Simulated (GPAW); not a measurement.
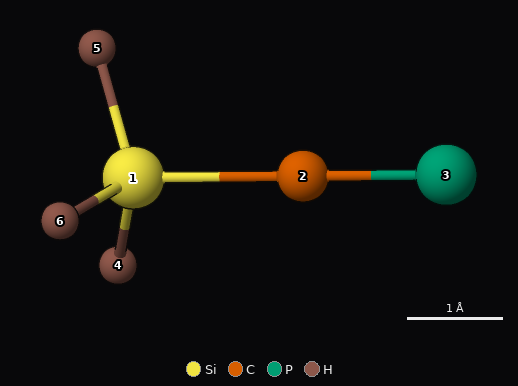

Figure 1. The input geometry (ball-and-stick view, seen at a tilt; atoms are numbered from 1 in the order of the input).

Geometry relaxation, with input and output: CH₃PSi (part 1 of 4)

System: CH₃PSi, SMILES [SiH3]C#P.
Method: revPBE/real-space grid, dispersion TS, scalar-relativistic datasets (GPAW 26.7.0).

The geometry comes from this level: GFN2-xTB. Figures and captions count atoms from 1; the log counts them from 0 in places.

Input file (relax.py)
```python
from ase.calculators.vdwcorrection import vdWTkatchenko09prl
from ase.io import read, write
from ase.optimize import GPMin
from gpaw import GPAW
from gpaw.analyse.hirshfeld import HirshfeldPartitioning
from gpaw.analyse.vdwradii import vdWradii
from gpaw.mpi import world

atoms = read("CH3PSi.xyz")
atoms.set_cell([16.0, 16.0, 16.0])
atoms.center()

calculator = GPAW(mode="fd",
                  xc="revPBE",
                  maxiter=60,
                  h=0.2,
                  symmetry="off",
                  legacy_gpaw=True,
                  txt="-")
atoms.calc = vdWTkatchenko09prl(HirshfeldPartitioning(calculator), vdWradii(atoms.get_chemical_symbols(), "PBE", world=world))

opt = GPMin(atoms, trajectory="CH3PSi.traj")
converged = opt.run(fmax=0.01, steps=60)
print("Converged:", converged)
print(f"Final energy = {atoms.get_potential_energy():.5f} eV")
print(f"r(H5-Si0): {atoms.get_distance(5, 0):.4f} Ang")
print(f"r(H3-Si0) = {atoms.get_distance(3, 0):.4f} Ang")
write("relaxed.xyz", atoms)
```

File CH3PSi.xyz
```
6

Si    -0.390150     0.455330    -0.249090
C      0.719980    -0.840150     0.459520
P      1.658490    -1.935110     1.057730
H     -1.575110    -0.211890    -0.794360
H      0.346350     1.156750    -1.303760
H     -0.759570     1.375070     0.829960
```

Launch command:
```bash
python relax.py > relax.log
```

Output
```
___ ___ ___ _ _ _
 |   |   |_  | | | |
 | | | | | . | | | |
 |__ |  _|___|_____|  26.7.0
 |___|_|

units:  Angstrom and eV
cores:  1
OpenMP: False

Versions:
  Python: 3.12.14
  ASE:    3.29.0
  Numpy:  2.5.5
  Scipy:  1.18.1
  Libxc:  7.0.0

        _gpaw.cpython-312-x86_64-linux-gnu.so

Input parameters:
  h: 0.2
  maxiter: 60
  mode: fd
  symmetry: off
  xc: revPBE

System changes: positions, numbers, cell, pbc, initial_charges, initial_magmoms

Initialize ...

species:
  Si:
    name:    Silicon
    Z:       14.0
    valence: 4
    core:    10
    charge:  0.0  # [|e|]
    file:    Si.revPBE.gz
    compensation charges:
      type: gauss
      rc: 0.33  # [Å]
      lmax: 2
    cutoffs:
      filter: 1.86  # [Å]
      core: 2.06  # [Å]
    projectors
    | kind |    occ | energy [eV] | rcut [Å] |
    |------|--------|-------------|----------|
    |   3s |  2.000 |     -10.782 |    1.058 |
    |   3p |  2.000 |      -4.060 |    1.058 |
    |    s |        |      16.430 |    1.058 |
    |    p |        |      23.151 |    1.058 |
    |    d |        |       0.000 |    1.058 |

    Using partial waves for Si as LCAO basis

  C:
    name:    Carbon
    Z:       6.0
    valence: 4
    core:    2
    charge:  0.0  # [|e|]
    file:    C.revPBE.gz
    compensation charges:
      type: gauss
      rc: 0.20  # [Å]
      lmax: 2
    cutoffs:
      filter: 1.14  # [Å]
      core: 1.14  # [Å]
    projectors
    | kind |    occ | energy [eV] | rcut [Å] |
    |------|--------|-------------|----------|
    |   2s |  2.000 |     -13.783 |    0.635 |
    |   2p |  2.000 |      -5.237 |    0.635 |
    |    s |        |      13.429 |    0.635 |
    |    p |        |      21.974 |    0.635 |
    |    d |        |       0.000 |    0.635 |

    Using partial waves for C as LCAO basis

  P:
    name:    Phosphorus
    Z:       15.0
    valence: 5
    core:    10
    charge:  0.0  # [|e|]
    file:    P.revPBE.gz
    compensation charges:
      type: gauss
      rc: 0.30  # [Å]
      lmax: 2
    cutoffs:
      filter: 1.69  # [Å]
      core: 1.81  # [Å]
    projectors
    | kind |    occ | energy [eV] | rcut [Å] |
    |------|--------|-------------|----------|
    |   3s |  2.000 |     -13.940 |    0.953 |
    |   3p |  3.000 |      -5.481 |    0.953 |
    |    s |        |      13.271 |    0.953 |
    |    p |        |      21.731 |    0.953 |
    |    d |        |       0.000 |    0.953 |

    Using partial waves for P as LCAO basis

  H:
    name:    Hydrogen
    Z:       1.0
    valence: 1
    core:    0
    charge:  0.0  # [|e|]
    file:    H.revPBE.gz
    compensation charges:
      type: gauss
      rc: 0.15  # [Å]
      lmax: 2
    cutoffs:
      filter: 0.85  # [Å]
      core: 0.53  # [Å]
    projectors
    | kind |    occ | energy [eV] | rcut [Å] |
    |------|--------|-------------|----------|
    |   1s |  1.000 |      -6.547 |    0.476 |
    |    s |        |      20.664 |    0.476 |
    |    p |        |       0.000 |    0.476 |

    Using partial waves for H as LCAO basis

Reference energy: -18261.253836  # eV

Spin-paired calculation

Convergence criteria:
 Maximum [total energy] change in last 3 cyles: 0.0005 eV / valence electron
 Maximum integral of absolute [dens]ity change: 0.0001 electrons / valence electron
 Maximum integral of absolute [eigenst]ate change: 4e-08 eV^2 / valence electron
 Maximum number of scf [iter]ations: 60
 (Square brackets indicate name in SCF output, whereas a 'c' in
 the SCF output indicates the quantity has converged.)

Symmetries present (total): 1

  ( 1  0  0)
  ( 0  1  0)
  ( 0  0  1)

1 k-point (Gamma)
1 k-point in the irreducible part of the Brillouin zone
       k-points in crystal coordinates                weights
   0:     0.00000000    0.00000000    0.00000000          1/1

Wave functions: Uniform real-space grid
  Kinetic energy operator: 6*3+1=19 point O(h^6) finite-difference Laplacian
  ScaLapack parameters: grid=1x1, blocksize=None
  Wavefunction extrapolation:
    Improved wavefunction reuse through dual PAW basis

Occupation numbers: # Zero width

Eigensolver
   Davidson(niter=2)

Densities:
  Coarse grid: 80*80*80 grid
  Fine grid: 160*160*160 grid
  Total Charge: 0.000000

Density mixing:
  Method: separate
  Backend: msr1
  Linear mixing parameter: 0.05
  old densities: 10
  Width of damping distribution: 1.1
  Damping of long wavelength oscillations: 1  # (no daming)

Hamiltonian:
  XC and Coulomb potentials evaluated on a 160*160*160 grid
  Using the revPBE Exchange-Correlation functional
  Interpolation: tri-quintic (5. degree polynomial)
  Poisson solver: FastPoissonSolver using
    Stencil: 6*3+1=19 point O(h^6) finite-difference Laplacian
    FFT axes: []
    FST axes: [np.int64(0), np.int64(1), np.int64(2)]

XC parameters: revPBE with 2 nearest neighbor stencil

Memory estimate:
  Process memory now: 539.16 MiB
  Calculator: 371.29 MiB
    Density: 180.88 MiB
      Arrays: 99.53 MiB
      Localized functions: 6.12 MiB
      Mixer: 75.23 MiB
    Hamiltonian: 65.56 MiB
      Arrays: 65.10 MiB
      XC: 0.00 MiB
      Poisson: 0.00 MiB
      vbar: 0.47 MiB
    Wavefunctions: 124.85 MiB
      Arrays psit_nG: 52.66 MiB
      Eigensolver: 71.49 MiB
      Projections: 0.01 MiB
      Projectors: 0.70 MiB

Total number of cores used: 1

Number of atoms: 6
Number of atomic orbitals: 15
Number of bands in calculation: 14
Number of valence electrons: 16
Bands to converge: occupied

... initialized

Initializing position-dependent things.

Density initialized from atomic densities
Creating initial wave functions:
  14 bands from LCAO basis set

           .--------------------------------------.
          /|                                      |
         / |                                      |
        /  |                                      |
       /   |                                      |
      /    |                                      |
     /     |                                      |
    /      |                                      |
   /       |                                      |
  /        |                                      |
 *         |                                      |
 |         |                                      |
 |         |                                      |
 |         |             H                        |
 |         |                                      |
 |         |             SiCP                     |
 |         |          H    H                      |
 |         |                                      |
 |         |                                      |
 |         |                                      |
 |         .--------------------------------------.
 |        /                                      /
 |       /                                      /
 |      /                                      /
 |     /                                      /
 |    /                                      /
 |   /                                      /
 |  /                                      /
 | /                                      /
 |/                                      /
 *--------------------------------------*

Atomic positions and initial magnetic moments

Positions:
   0 Si     7.568160    8.735350    7.873925    ( 0.0000,  0.0000,  0.0000)
   1 C      8.678290    7.439870    8.582535    ( 0.0000,  0.0000,  0.0000)
   2 P      9.616800    6.344910    9.180745    ( 0.0000,  0.0000,  0.0000)
   3 H      6.383200    8.068130    7.328655    ( 0.0000,  0.0000,  0.0000)
   4 H      8.304660    9.436770    6.819255    ( 0.0000,  0.0000,  0.0000)
   5 H      7.198740    9.655090    8.952975    ( 0.0000,  0.0000,  0.0000)

Unit cell:
           periodic     x           y           z      points  spacing
  1. axis:    no    16.000000    0.000000    0.000000    80     0.2000
  2. axis:    no     0.000000   16.000000    0.000000    80     0.2000
  3. axis:    no     0.000000    0.000000   16.000000    80     0.2000

  Lengths:  16.000000  16.000000  16.000000
  Angles:   90.000000  90.000000  90.000000

Effective grid spacing dv^(1/3) = 0.2000

iter:   1 00:00:13   -30.048397
iter:   2 00:00:18   -29.345737   +0.20  -0.56
iter:   3 00:00:23   -27.180412   +0.48  -0.61
iter:   4 00:00:27   -27.090015   -0.23  -1.01
iter:   5 00:00:31   -27.065230   -0.27  -1.25
iter:   6 00:00:34   -27.036535   -1.17  -1.66
iter:   7 00:00:38   -27.038459   -1.43  -2.24
iter:   8 00:00:42   -27.038409c  -1.97  -2.43
iter:   9 00:00:48   -27.037368c  -2.51  -2.46
iter:  10 00:00:52   -27.037534c  -2.52  -3.11
iter:  11 00:00:57   -27.037387c  -3.54  -2.97
iter:  12 00:01:02   -27.037392c  -3.61  -3.52
iter:  13 00:01:07   -27.037387c  -4.67  -3.74
iter:  14 00:01:13   -27.037388c  -5.14  -4.26c
iter:  15 00:01:20   -27.037388c  -5.60  -4.56c
iter:  16 00:01:26   -27.037388c  -6.12  -4.60c
iter:  17 00:01:33   -27.037388c  -6.30  -4.98c
iter:  18 00:01:41   -27.037388c  -6.86  -5.09c
iter:  19 00:01:49   -27.037388c  -7.20  -5.85c
iter:  20 00:01:54   -27.037388c  -7.68c -5.77c

Converged after 20 iterations.

Dipole moment: (-0.051917, 0.060747, -0.033516) |e|*Ang

Energy contributions relative to reference atoms: (reference = -18261.253836)

Kinetic:        +33.875879
Potential:      -36.534716
External:        +0.000000
XC:             -24.444073
Entropy (-ST):   +0.000000
Local:           +0.065521
SIC:             +0.000000
--------------------------
Free energy:    -27.037388
Extrapolated:   -27.037388

 Band  Eigenvalues  Occupancy
    0    -17.54006    2.00000
    1    -14.15494    2.00000
    2    -10.90885    2.00000
    3     -8.96509    2.00000
    4     -8.96381    2.00000
    5     -8.16407    2.00000
    6     -6.85564    2.00000
    7     -6.85512    2.00000
    8     -2.63890    0.00000
    9     -2.63824    0.00000
   10     -0.57095    0.00000
   11     -0.35159    0.00000
   12      0.28891    0.00000
   13      0.29418    0.00000

Fermi level: -4.74701

Gap: 4.216 eV
Transition (v -> c):
  (s=0, k=0, n=7, [0.00, 0.00, 0.00]) -> (s=0, k=0, n=8, [0.00, 0.00, 0.00])
No difference between direct/indirect transitions

Forces in eV/Ang:
  0 Si    0.39866   -0.46988    0.25929
  1 C     0.00034    0.01064   -0.01208
  2 P     0.09423   -0.10602    0.05302
  3 H    -0.50216   -0.17102   -0.24248
  4 H     0.20419    0.34479   -0.42172
  5 H    -0.19945    0.41494    0.34531

vdWTkatchenko09prl
vdW correction: -0.20301812773404282
Energy:         -27.24040579789129

Forces in eV/Ang:
  0 Si    0.37933   -0.44729    0.24695
  1 C     0.02498   -0.01813    0.00375
  2 P     0.03945   -0.04210    0.01807
  3 H    -0.46266   -0.16534   -0.22254
  4 H     0.19519    0.31595   -0.38898
  5 H    -0.18048    0.38038    0.32408
       Step     Time          Energy          fmax
GPMin:    0 00:02:10      -27.240406        0.636354
System changes: positions

Initializing position-dependent things.

Density initialized from wave functions
           .--------------------------------------.
          /|                                      |
         / |                                      |
        /  |                                      |
       /   |                                      |
      /    |                                      |
     /     |                                      |
    /      |                                      |
   /       |                                      |
  /        |                                      |
 *         |                                      |
 |         |                                      |
 |         |                                      |
 |         |             H                        |
 |         |                                      |
 |         |             SiCP                     |
 |         |         H     H                      |
 |         |                                      |
 |         |                                      |
 |         |                                      |
 |         .--------------------------------------.
 |        /                                      /
 |       /                                      /
 |      /                                      /
 |     /                                      /
 |    /                                      /
 |   /                                      /
 |  /                                      /
 | /                                      /
 |/                                      /
 *--------------------------------------*

Atomic positions and initial magnetic moments

Positions:
   0 Si     7.702694    8.576711    7.961510    ( 0.0000,  0.0000,  0.0000)
   1 C      8.687151    7.433439    8.583866    ( 0.0000,  0.0000,  0.0000)
   2 P      9.630792    6.329980    9.187154    ( 0.0000,  0.0000,  0.0000)
   3 H      6.219110    8.009491    7.249728    ( 0.0000,  0.0000,  0.0000)
   4 H      8.373885    9.548826    6.681299    ( 0.0000,  0.0000,  0.0000)
   5 H      7.134732    9.789996    9.067915    ( 0.0000,  0.0000,  0.0000)

Unit cell:
           periodic     x           y           z      points  spacing
  1. axis:    no    16.000000    0.000000    0.000000    80     0.2000
  2. axis:    no     0.000000   16.000000    0.000000    80     0.2000
  3. axis:    no     0.000000    0.000000   16.000000    80     0.2000

  Lengths:  16.000000  16.000000  16.000000
  Angles:   90.000000  90.000000  90.000000

Effective grid spacing dv^(1/3) = 0.2000

iter:   1 00:02:15   -27.240361   +0.57
iter:   2 00:02:19   -26.888013   -0.35  -0.96
iter:   3 00:02:24   -25.612615   +0.47  -1.00
iter:   4 00:02:29   -25.422188   -0.61  -1.23
iter:   5 00:02:35   -25.404991   -0.48  -1.47
iter:   6 00:02:41   -25.398172   -1.20  -1.71
iter:   7 00:02:47   -25.396851   -1.83  -2.17
iter:   8 00:02:53   -25.397154c  -1.79  -2.36
iter:   9 00:02:59   -25.395477c  -2.30  -2.31
iter:  10 00:03:07   -25.395638c  -2.43  -2.94
iter:  11 00:03:12   -25.395504c  -3.56  -2.93
iter:  12 00:03:16   -25.395510c  -3.87  -3.84
iter:  13 00:03:20   -25.395507c  -5.23  -3.76
iter:  14 00:03:23   -25.395507c  -5.15  -4.19c
iter:  15 00:03:27   -25.395507c  -5.86  -4.19c
iter:  16 00:03:31   -25.395507c  -6.10  -4.71c
iter:  17 00:03:35   -25.395507c  -6.73  -5.23c
iter:  18 00:03:39   -25.395507c  -7.35  -5.15c
iter:  19 00:03:43   -25.395507c  -7.45c -5.46c

Converged after 19 iterations.

Dipole moment: (0.203424, -0.240483, 0.132862) |e|*Ang

Energy contributions relative to reference atoms: (reference = -18261.253836)

Kinetic:        +24.914651
Potential:      -28.769338
External:        +0.000000
XC:             -21.626106
Entropy (-ST):   +0.000000
Local:           +0.085285
SIC:             +0.000000
--------------------------
Free energy:    -25.395507
Extrapolated:   -25.395507

 Band  Eigenvalues  Occupancy
    0    -18.24309    2.00000
    1    -14.50124    2.00000
    2    -10.56786    2.00000
    3     -8.69726    2.00000
    4     -8.40996    2.00000
    5     -8.40450    2.00000
    6     -6.99778    2.00000
    7     -6.99024    2.00000
    8     -3.46903    0.00000
    9     -3.46823    0.00000
   10     -0.88917    0.00000
   11     -0.23254    0.00000
   12      0.14972    0.00000
   13      0.16484    0.00000

Fermi level: -5.22964

Gap: 3.521 eV
Transition (v -> c):
  (s=0, k=0, n=7, [0.00, 0.00, 0.00]) -> (s=0, k=0, n=8, [0.00, 0.00, 0.00])
No difference between direct/indirect transitions

Forces in eV/Ang:
  0 Si   -5.97277    6.98584   -3.82007
  1 C     3.90226   -4.53613    2.47468
  2 P    -0.15254    0.18954   -0.11723
  3 H     2.06817    0.53991    1.02385
  4 H    -0.71525   -1.44643    1.74489
  5 H     0.88648   -1.74090   -1.30740
```

The GPAW run behind this (6 atoms in its input) took 32 min of wall time on one thread of Intel Xeon Platinum 8175M (Skylake/Cascade Lake). The host was shared with other jobs.
